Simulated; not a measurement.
```yaml
atoms:
  - { symbol: Ge, position_ang: [-0.0077, -0.0509, -0.0267] }
  - { symbol: H, position_ang: [-0.1011, 0.0336, 1.5118] }
  - { symbol: H, position_ang: [1.4475, 0.0571, -0.4958] }
  - { symbol: O, position_ang: [-0.8199, 1.3467, -0.7790] }
  - { symbol: H, position_ang: [-1.7623, 1.3757, -0.5847] }
  - { symbol: H, position_ang: [-0.6500, -1.3692, -0.5093] }
```

Method: RKS PBE0-D4/def2-SVP.

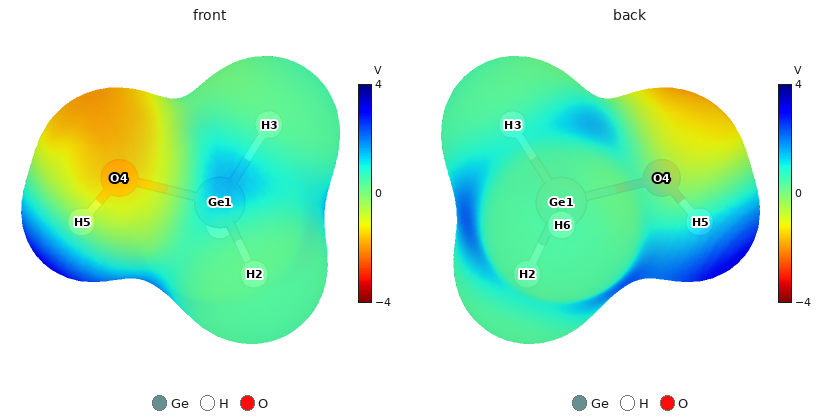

GeH4O. The electrostatic potential painted on the density surface at 0.004 e/bohr³, seen from the front and from behind; red is negative and blue positive.

Describe the electrostatic potential map.

Answer. The most negative region (about −1.9 V) lies over O4, the most positive (about +3.1 V) over H5. O4 is a likely acceptor of a hydrogen bond.

The PBE0-D4/def2-SVP relaxation behind this (6 atoms in its input) took 19 s (wall time) on one thread of Arm Neoverse N1, with a peak memory of 0.12 GiB. The host was shared, so the time is rough. The program was a development build.
